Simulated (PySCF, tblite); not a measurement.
# C₅H₈BBrO: geometry, infrared bands and NMR shifts

Aim: predict the infrared bands and NMR shifts of C₅H₈BBrO (`O=C1CCB(Br)CC1`).

Computed with tblite 0.8.0 and PySCF 2.14.0, with density-fitted response routines of our own, on a single molecule in the gas phase. Atoms count from 0, in the outputs and in this text.

## Step 1: The molecule as given

16 atoms, charge 0, multiplicity 1; geometry from: force field or distance geometry start.

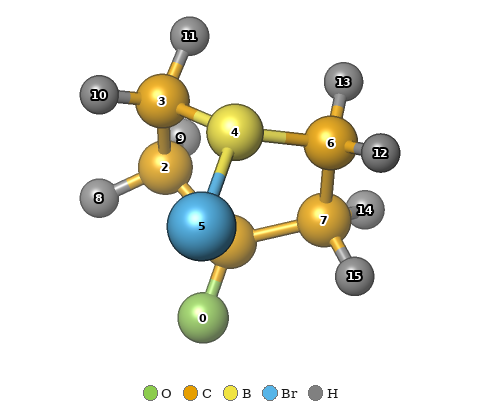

The starting geometry (oxygen green, carbon amber, boron yellow, bromine blue, hydrogen grey), atoms numbered.

## Step 2: Relaxing the molecule with GFN2-xTB

The job: settings as JSON, then the geometry in Å.

```
{"job": {"kind": "relax", "xc": "GFN2-xTB", "basis": "xTB"}, "charge": 0, "multiplicity": 1}
O     -0.161900    -1.292400    -2.016900
C     -0.180800    -0.911400    -0.850200
C      1.094400    -1.021000    -0.022900
C      1.480800     0.322200     0.563100
B      0.307700     1.326400     0.158000
Br     0.372700     2.181000    -1.676300
C     -1.137900     0.867800     0.610100
C     -1.430500    -0.357100    -0.219500
H      1.897300    -1.362100    -0.712900
H      0.984500    -1.831400     0.738300
H      2.431100     0.708700     0.230100
H      1.388500     0.274800     1.689400
H     -1.886500     1.671700     0.469800
H     -1.044000     0.571500     1.681400
H     -1.993500    -1.115700     0.361500
H     -2.129400    -0.024100    -1.014500
```

The run is started by

```sh
$ OMP_NUM_THREADS=1 python probes_run.py task.json out
```

One launch serves the whole session: the jobs run in the order shown.

Standard output:

```text
step      E/eV     max force
  0    -657.29617    2.647
  1    -657.57536    2.513
  2    -657.71755    1.177
  3    -657.79777    0.539
  4    -657.82928    0.407
  5    -657.84822    0.388
  6    -657.86933    0.289
  7    -657.87802    0.271
  8    -657.88546    0.277
  9    -657.89324    0.240
 10    -657.90202    0.248
 11    -657.91030    0.212
 12    -657.91901    0.209
 13    -657.92887    0.233
 14    -657.93998    0.256
 15    -657.95059    0.243
 16    -657.96011    0.254
 17    -657.97062    0.283
 18    -657.98230    0.300
 19    -657.99245    0.327
 20    -658.00021    0.292
 21    -658.00707    0.211
 22    -658.01620    0.252
 23    -658.02927    0.423
 24    -658.04540    0.591
 25    -658.06178    0.713
 26    -658.07046    0.631
 27    -658.09143    0.483
 28    -658.10635    0.261
 29    -658.11659    0.321
 30    -658.12423    0.368
 31    -658.13124    0.210
 32    -658.13744    0.205
 33    -658.14315    0.268
 34    -658.14925    0.423
 35    -658.15502    0.359
 36    -658.16138    0.226
 37    -658.16947    0.218
 38    -658.17555    0.244
 39    -658.18743    0.378
 40    -658.20176    0.401
 41    -658.21885    0.374
 42    -658.22949    0.553
 43    -658.23347    0.505
 44    -658.24697    0.221
 45    -658.25394    0.155
 46    -658.26787    0.190
 47    -658.27277    0.196
 48    -658.28182    0.228
 49    -658.28746    0.180
 50    -658.29200    0.150
 51    -658.29407    0.195
 52    -658.29653    0.113
 53    -658.29768    0.074
 54    -658.29860    0.058
 55    -658.29912    0.062
 56    -658.30000    0.068
 57    -658.30067    0.066
 58    -658.30116    0.040
 59    -658.30148    0.054
 60    -658.30183    0.054
 61    -658.30226    0.072
 62    -658.30274    0.063
 63    -658.30312    0.062
 64    -658.30344    0.052
 65    -658.30384    0.058
 66    -658.30449    0.078
 67    -658.30546    0.077
 68    -658.30660    0.086
 69    -658.30771    0.097
 70    -658.30892    0.083
 71    -658.31043    0.097
 72    -658.31232    0.143
 73    -658.31430    0.111
 74    -658.31595    0.095
 75    -658.31729    0.109
 76    -658.31854    0.084
 77    -658.31986    0.090
 78    -658.32181    0.126
 79    -658.32416    0.138
 80    -658.32580    0.104
 81    -658.32702    0.075
 82    -658.32792    0.078
 83    -658.32873    0.092
 84    -658.32932    0.061
 85    -658.32964    0.048
 86    -658.32988    0.063
 87    -658.33023    0.064
 88    -658.33121    0.067
 89    -658.33165    0.046
 90    -658.33200    0.046
 91    -658.33231    0.053
 92    -658.33294    0.082
 93    -658.33408    0.131
 94    -658.33590    0.192
 95    -658.33832    0.222
 96    -658.34143    0.167
 97    -658.34457    0.149
 98    -658.34695    0.178
 99    -658.34937    0.140
100    -658.34957    0.636
101    -658.35218    0.143
102    -658.35347    0.062
103    -658.35467    0.157
104    -658.35645    0.436
105    -658.35879    0.257
106    -658.36017    0.217
107    -658.36133    0.126
108    -658.36190    0.158
109    -658.36228    0.114
110    -658.36278    0.113
111    -658.36368    0.063
112    -658.36397    0.049
113    -658.36425    0.070
114    -658.36450    0.044
115    -658.36468    0.124
116    -658.36500    0.042
117    -658.36525    0.028
118    -658.36545    0.037
119    -658.36566    0.065
120    -658.36590    0.079
121    -658.36624    0.053
122    -658.36648    0.059
123    -658.36661    0.041
124    -658.36666    0.090
125    -658.36677    0.028
126    -658.36680    0.019
127    -658.36684    0.020
128    -658.36688    0.031
129    -658.36692    0.026
130    -658.36696    0.011
131    -658.36698    0.008
```

Relaxation path: (not every step is listed)

```
step  energy from step 0 (eV)  largest force (eV/Å)
   0                   0.0000                2.6470
   1                  -0.2792                2.5127
   2                  -0.4214                1.1773
   3                  -0.5016                0.5385
   4                  -0.5331                0.4072
   5                  -0.5521                0.3880
   6                  -0.5732                0.2889
   7                  -0.5819                0.2706
   8                  -0.5893                0.2766
  19                  -0.6963                0.3267
  30                  -0.8281                0.3680
  41                  -0.9227                0.3738
  52                  -1.0004                0.1127
  63                  -1.0070                0.0620
  74                  -1.0198                0.0951
  85                  -1.0335                0.0475
  96                  -1.0453                0.1673
 107                  -1.0652                0.1264
 118                  -1.0693                0.0368
 126                  -1.0706                0.0186
 127                  -1.0707                0.0203
 128                  -1.0707                0.0311
 129                  -1.0708                0.0260
 130                  -1.0708                0.0108
 131                  -1.0708                0.0085
```

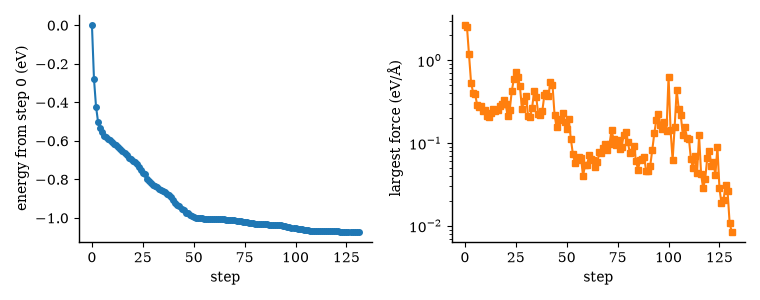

Energy and largest force along the relaxation.

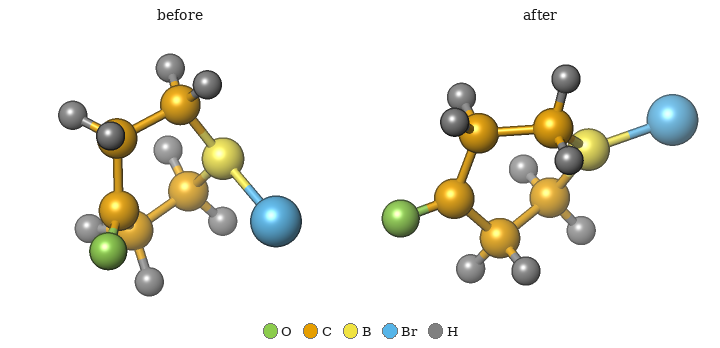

Before and after, at one scale.

Close pairs (by a distance rule), those that changed most:

```
  bond  before (Å)  after (Å)  change (Å)
B4–Br5       2.025      1.876      -0.149
C3–H11       1.131      1.094      -0.037
 C6–C7       1.508      1.534      +0.026
 C2–H9       1.117      1.095      -0.022
 O0–C1       1.227      1.206      -0.022
 C3–B4       1.596      1.575      -0.021
 C2–H8       1.112      1.092      -0.020
C3–H10       1.079      1.097      +0.019
```

The final coordinates are the input of the step that follows.

## Step 3: Harmonic vibrations with GFN2-xTB

The job: settings as JSON, then the geometry in Å.

```
{"job": {"kind": "ir", "xc": "GFN2-xTB", "basis": "xTB"}, "charge": 0, "multiplicity": 1}
O     -0.508742    -2.562643    -0.783234
C     -0.284240    -1.430297    -0.434474
C      1.055539    -1.029538     0.144468
C      1.425268     0.444841    -0.061644
B      0.278472     1.409819     0.422987
Br     0.627294     3.180851     0.932639
C     -1.177134     0.808427     0.445873
C     -1.329028    -0.342159    -0.557303
H      1.817398    -1.694905    -0.266917
H      0.996379    -1.240179     1.217473
H      1.596644     0.611442    -1.132567
H      2.389763     0.639120     0.416355
H     -1.958572     1.549914     0.256655
H     -1.386223     0.420499     1.450720
H     -2.314653    -0.806942    -0.486995
H     -1.235765     0.050693    -1.575447
```

Standard output:

```text
mode    cm-1     km/mol
  1      19.1     12.03
  2      97.9      8.29
  3     188.1      0.10
  4     196.4      7.11
  5     240.3      0.69
  6     289.5      4.09
  7     405.5      8.56
  8     489.4      5.91
  9     499.6      7.53
 10     552.9      5.62
 11     553.6      3.23
 12     743.7     10.67
 13     770.6     93.27
 14     798.3      5.33
 15     887.5      1.82
 16     934.7     13.81
 17     938.9    108.98
 18     999.6     80.84
 19    1038.7      2.07
 20    1070.3      3.84
 21    1112.3     23.26
 22    1132.0     33.56
 23    1153.6     73.59
 24    1196.6     13.70
 25    1226.6     84.33
 26    1270.3     13.38
 27    1284.6     32.53
 28    1317.9      3.24
 29    1325.1     13.76
 30    1448.4      0.84
 31    1451.9     25.94
 32    1457.7     20.79
 33    1459.4      4.95
 34    1761.5    390.97
 35    2918.1      3.97
 36    2918.9     15.86
 37    2942.3      3.90
 38    2945.5     27.95
 39    2966.1     54.75
 40    2967.3     28.34
 41    2988.0     11.87
 42    2989.9     22.43
```

Which atoms move in the most intense modes:

```
cm⁻¹  km/mol                               atoms
 771    93.3           B4 16 %, C6 12 %, C3 12 %
 939   109.0                    B4 64 %, C2 11 %
1000    80.8           B4 15 %, C6 10 %, C3 10 %
1132    33.6                             B4 47 %
1154    73.6  C1 19 %, C2 13 %, C7 13 %, C3 11 %
1227    84.3          C1 31 %, H14 18 %, H8 18 %
1762   391.0                    C1 61 %, O0 38 %
2966    54.8                            H11 82 %
```

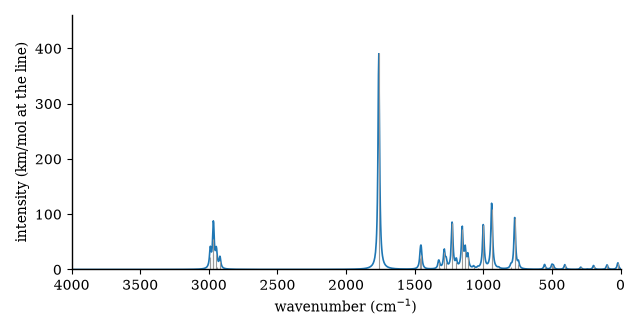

The infrared spectrum from these modes, unscaled. Lines are broadened to a width of 14 cm⁻¹ (Lorentzian).

## Step 4: Nuclear shieldings: PBE0/pcSseg-1

The job, as its differences from that of step 3:

```diff
@@ -1,2 +1,2 @@
-{"job": {"kind": "ir", "xc": "GFN2-xTB", "basis": "xTB"}, "charge": 0, "multiplicity": 1}
+{"job": {"kind": "nmr", "xc": "PBE0", "basis": "pcSseg-1"}, "charge": 0, "multiplicity": 1}
 O     -0.508742    -2.562643    -0.783234
```

Method: GIAO PBE0/pcSseg-1 NMR shielding, non-relativistic, gas phase.

Standard output:

```text
coarse grid: 63368 points
cycle   1  E = -2868.5255435758  dE = -3.884e-02  |g| = 1.064e+00  |ddm| = 3.765e+00
cycle   2  E = -2868.1786655316  dE =  3.469e-01  |g| = 1.616e+00  |ddm| = 2.475e+00
cycle   3  E = -2868.6447933393  dE = -4.661e-01  |g| = 3.884e-01  |ddm| = 2.076e+00
cycle   4  E = -2868.6708865298  dE = -2.609e-02  |g| = 1.001e-01  |ddm| = 3.342e-01
cycle   5  E = -2868.6729730919  dE = -2.087e-03  |g| = 2.378e-02  |ddm| = 1.110e-01
cycle   6  E = -2868.6731172398  dE = -1.441e-04  |g| = 7.320e-03  |ddm| = 3.244e-02
cycle   7  E = -2868.6731321766  dE = -1.494e-05  |g| = 1.929e-03  |ddm| = 9.106e-03
cycle   8  E = -2868.6731329252  dE = -7.486e-07  |g| = 4.233e-04  |ddm| = 2.043e-03
final grid: 134512 points
cycle   9  E = -2868.6731035623  dE =  7.225e-09  |g| = 7.337e-04  |ddm| = 2.116e-03
cycle  10  E = -2868.6731032810  dE =  2.813e-07  |g| = 1.443e-03  |ddm| = 1.519e-03
cycle  11  E = -2868.6731036603  dE = -3.792e-07  |g| = 1.102e-04  |ddm| = 1.094e-03
cycle  12  E = -2868.6731036626  dE = -2.327e-09  |g| = 7.635e-06  |ddm| = 9.697e-05
cycle  13  E = -2868.6731036626  dE = -2.092e-11  |g| = 3.702e-06  |ddm| = 1.282e-05
converged SCF energy = -2868.6731036626

GIAO shielding tensors (ppm)
atom      isotropic    diamagn.    paramagn.     s11        s22        s33       span
  0 O     -346.811     396.987    -743.798   -943.260   -430.011    332.838   1276.099
  1 C      -29.110     248.373    -277.483   -110.634    -72.872     96.177    206.811
  2 C      147.165     250.439    -103.274    131.974    137.475    172.046     40.072
  3 C      157.023     252.423     -95.400    138.606    155.300    177.164     38.558
  4 B       12.872     186.054    -173.181    -54.855     -7.678    101.150    156.006
  5 Br    2121.400    3123.904   -1002.503   1481.958   2200.922   2681.322   1199.364
  6 C      157.105     252.369     -95.264    138.880    155.140    177.296     38.415
  7 C      147.230     250.487    -103.257    132.004    137.518    172.170     40.166
  8 H       29.019      29.920      -0.900     24.093     28.754     34.212     10.120
  9 H       29.454      30.269      -0.815     26.225     28.034     34.102      7.877
 10 H       30.053      30.014       0.039     25.743     29.501     34.914      9.171
 11 H       29.598      29.470       0.129     24.094     30.979     33.721      9.627
 12 H       29.602      29.486       0.116     24.123     30.962     33.720      9.597
 13 H       30.040      30.010       0.030     25.789     29.399     34.933      9.144
 14 H       29.013      29.919      -0.906     24.085     28.745     34.209     10.123
 15 H       29.468      30.275      -0.807     26.198     28.089     34.117      7.919
```

Wall time 87 s (1 thread of Arm Neoverse N1, shared host); peak memory 0.83 GiB.

Shifts follow as δ = σ(reference) − σ, with reference shieldings (ppm) from runs at the same level and on the same kind of geometry: 1H TMS 31.72, 13C TMS 186.9, 17O H2O 336.1, 11B BF3·OEt2 100.1, 79Br HBr 2622. The references are single molecules in the gas phase, so shifts against H2O, NH3, PH3, H3PO4 or CFCl3 are not on the usual liquid scales and can be off by tens of ppm. Atoms listed in one row are averaged.

```
             atoms                                    environment  σ (ppm)  δ (ppm)  δ scaled to CDCl3
                C1                         ketone carbonyl carbon    -29.1    216.0              208.9
            C2, C7                        sp3 CH2 α to a carbonyl    147.2     39.7               36.9
            C3, C6                            sp3 CH2 bonded to B    157.1     29.9               27.2
  H8, H9, H14, H15         hydrogen on an sp3 CH2 α to a carbonyl    29.24     2.48               2.44
H10, H11, H12, H13             hydrogen on an sp3 CH2 bonded to B    29.82     1.89               1.89
                O0                                  ketone oxygen   -346.8    682.9                  –
                B4  boron bonded to 2 C, Br, in a 6-membered ring     12.9     87.2                  –
               Br5                            bromine bonded to B     2121      501                  –
```

The scaled column applies a straight-line fit of computed shieldings to shifts measured in CDCl3, with any fitted terms for Cl, Br or S neighbours (root-mean-square error 0.16 ppm for H, 1.9 ppm for C).

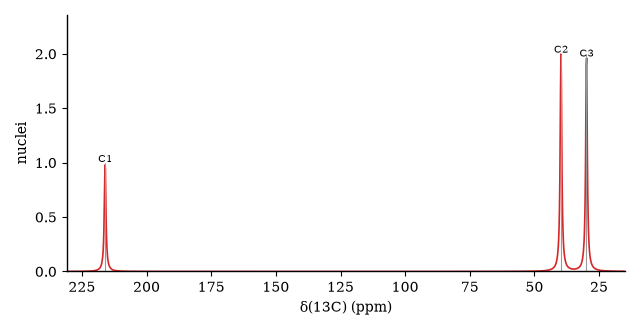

13C lines at the computed shifts, without couplings. Lines are broadened to a width of 0.74 ppm (Lorentzian).

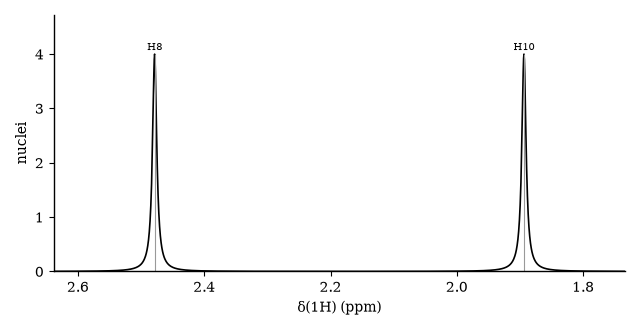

1H lines at the computed shifts, without couplings. Lines are broadened to a width of 0.01 ppm (Lorentzian).

Charges from the same density, by scheme (e):

```
 atoms  Mulliken    IAO  Hirshfeld  ESP fit
    O0     -0.36  -0.42      -0.25    -0.51
    C1      0.19   0.39       0.17     0.43
C2, C7     -0.23  -0.31      -0.07     0.00
C3, C6     -0.45  -0.42      -0.15    -0.11
    B4      0.55   0.18       0.17     0.10
   Br5     -0.24   0.00      -0.04    -0.11
```

ESP fit charges:

O0 -0.51; C1 0.43; C2 0.00; C3 -0.10; B4 0.10; Br5 -0.11; C6 -0.11; C7 0.00; H8 0.02; H9 0.04; H10 0.06; H11 0.03; H12 0.03; H13 0.06; H14 0.02; H15 0.05

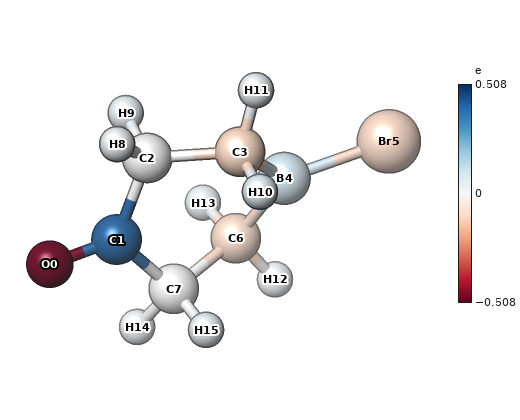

ESP fit charges, as colours on the atoms.

Mayer bond orders: O0–C1 2.02, C1–C2 0.98, C2–C3 1.04, C3–B4 0.99, B4–Br5 1.14, B4–C6 0.99, C6–C7 1.03, C7–C1 0.98.

Ring of atoms C1, C2, C3, B4, C6, C7: NICS(0) 3.6, NICS(1) -1.1, NICS(1)zz 1.8 ppm (means of both faces).

The fields below are evaluated on a grid from the run's orbitals.

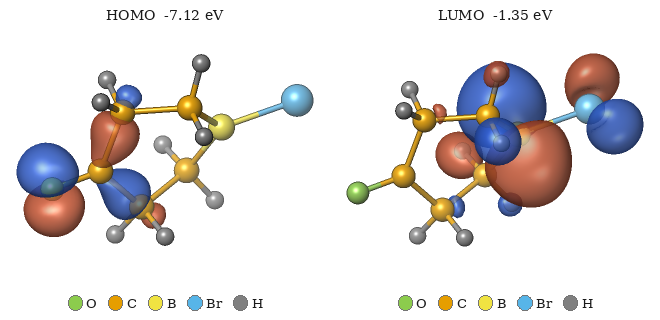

PBE0/pcSseg-1 orbitals near the gap, drawn at the value that encloses 70 % of each; the two colours are the two signs.

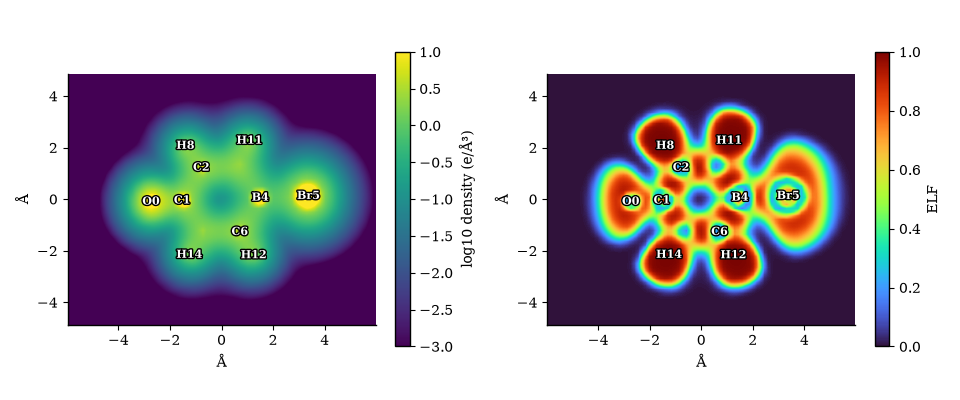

Density (left) and ELF (right) in a plane through or near 10 of the atoms.

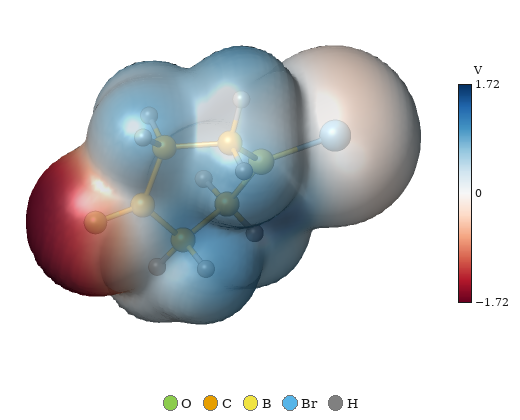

The potential that a unit positive charge feels on the 0.002 e/bohr³ surface, from -1.72 V near O0 to 1.36 V near B4.

## Step 5: Outcome

| quantity | value |
| --- | --- |
| strongest single infrared mode (GFN2-xTB) | 1762 cm⁻¹, 391 km/mol |
| zero-point energy (GFN2-xTB) | 77.1 kcal/mol |
| 13C shifts against TMS (PBE0/pcSseg-1, means over atoms taken as alike) | 216.0, 39.7, 29.9 ppm |
| 1H shifts against TMS (PBE0/pcSseg-1, means over atoms taken as alike) | 2.48, 1.89 ppm |
| 17O shifts against H2O (PBE0/pcSseg-1) | 682.9 ppm |
| 11B shifts against BF3·OEt2 (PBE0/pcSseg-1) | 87.2 ppm |
| 79Br shifts against HBr (PBE0/pcSseg-1) | 501 ppm |
| surface potential, least and greatest | -1.72 V and 1.36 V |

What this shows: The optimisation took 131 steps and gained 1.071 eV; among the close pairs (by a distance rule), B4–Br5 changed most, from 2.025 to 1.876 Å. All 42 modes are real, so the xTB geometry is a minimum. The strongest single mode, at 1762 cm⁻¹, moves mainly C1 and O0. Unscaled tight-binding wavenumbers are off by several per cent, some by more. Its intensities can rank the bands wrongly. The most deshielded carbon is C1 (ketone carbonyl carbon), at 216.0 ppm: low-lying n→π* states of the double bond to the heteroatom give a large paramagnetic term (-277 ppm). H8, H9, H14, H15 (mean) (hydrogen on an sp3 CH2 α to a carbonyl) lies farthest downfield among hydrogen, at 2.48 ppm; α to C=O. At PBE0/pcSseg-1: Shielding is most anisotropic at O0 (span 1276 ppm, paramagnetic term -744 ppm). At PBE0/pcSseg-1, counted by nearest atom on the grid, the HOMO lies on O0 61 %; C2, C7 about 10 % each, the LUMO on B4 57 %; Br5 14 %. Spin-orbit coupling is left out, which matters for shieldings and couplings at and beside the heavy atoms.
